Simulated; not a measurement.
# CHBClIn2 (SMILES Cl[B]([In])[CH][In]) (doublet): what the fields show

```yaml
atoms:
  - { symbol: C, position_ang: [-0.0791, 0.9129, -0.5765] }
  - { symbol: B, position_ang: [-0.3635, -0.1651, 0.3067] }
  - { symbol: Cl, position_ang: [0.0447, -0.5573, 2.0024] }
  - { symbol: In, position_ang: [-1.6250, -1.2319, -1.4657] }
  - { symbol: In, position_ang: [1.1990, 2.3728, 0.6136] }
  - { symbol: H, position_ang: [-0.3195, 1.1707, -1.6142] }
```

Geometry: B3LYP-D3(BJ)/def2-SVP; core potentials replace the inner electrons of In.

Theory: isolated molecule in a Gaussian basis; Kohn-Sham density functional theory, functional PBE0.

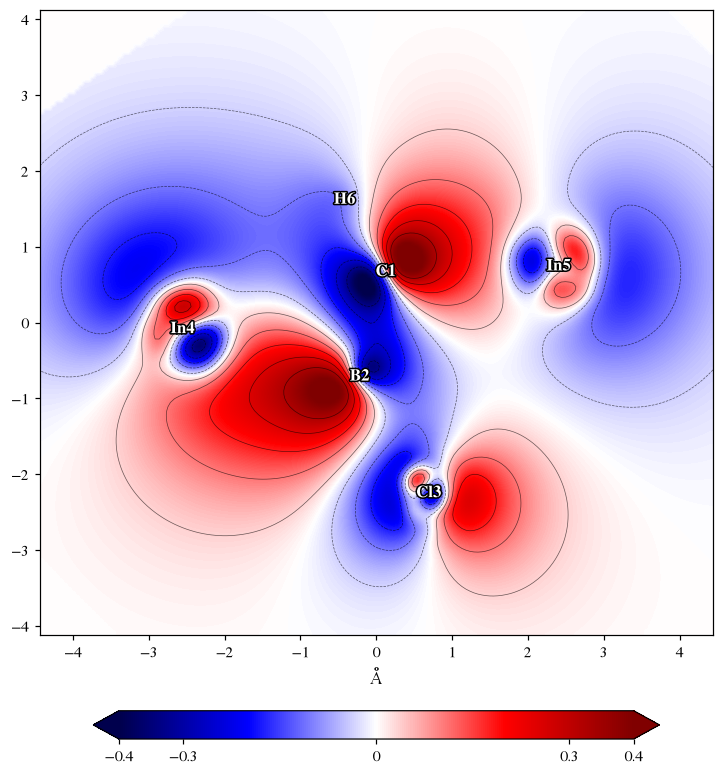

Figure 1. One frontier orbital on the molecular plane (values in Å⁻³ᐟ²; the overall sign is arbitrary).

**Which orbital is it: HOMO (α) or LUMO (α)?**

The HOMO (α), at −4.63 eV. It lies mainly on In4 (about 35 %), B2 (about 20 %), In5 (about 15 %), C1 (about 15 %) and Cl3 (about 10 %); it is symmetric in the molecular plane (an in-plane orbital: σ, lone-pair or in-plane π type).

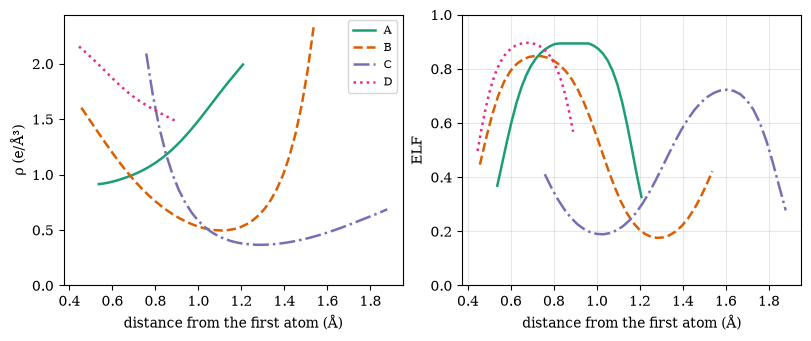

Figure 2. Electron density and ELF along straight lines between neighbouring atoms. The curves leave out the atomic cores.

**Which curve belongs to which contact (B–Cl, C–B, C–In and In–B)? The first atom named is at distance zero.**

Curve A: B–Cl (1.79 Å): the density is about 1.3 e/Å³ at the midpoint; the ELF peaks at about 0.90 between the atoms, as expected for a shared but strongly polarised pair. Curve B: C–In (2.28 Å): ρ is about 0.5 e/Å³ halfway; the ELF peaks at about 0.85 in the valence shell of C, 0.7 Å from its nucleus, and drops to about 0.20 between the two atoms. Curve C: In–B (2.42 Å): the density is about 0.38 e/Å³ at the midpoint; the ELF peaks at about 0.70 in the valence shell of B, 0.8 Å from its nucleus, and drops to about 0.20 between the two atoms. Curve D: C–B (1.42 Å): ρ at the midpoint is about 1.7 e/Å³; the ELF peaks at about 0.90 between the atoms: a covalent bond.

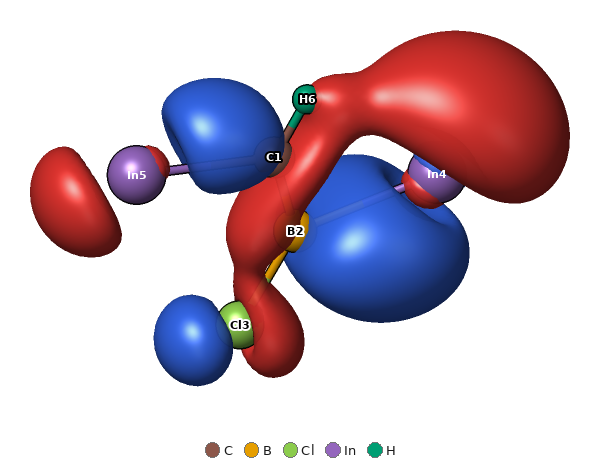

Figure 3. One frontier orbital at ±0.08 Å⁻³ᐟ² (red and blue are the two phases), seen at a tilt.

**Which orbital is it: HOMO (β) or LUMO (β)?**

The LUMO (β), at −2.33 eV. Its weight (Hirshfeld) is mainly on In4 (about 45 %), B2 (about 20 %), In5 (about 10 %), C1 (about 10 %) and Cl3 (about 10 %); it is symmetric in the molecular plane (an in-plane orbital: σ, lone-pair or in-plane π type).

Time and hardware: the run behind this (6 atoms in its input) took 25 s (wall time) on 2 threads of Arm Neoverse V1. Launch command: `dft run input.yaml --threads 2 --pin off --max-ram 4350MiB --events-out events.jsonl --progress --plain --runs-dir runs`. The host was shared with other jobs. The program was a development build.
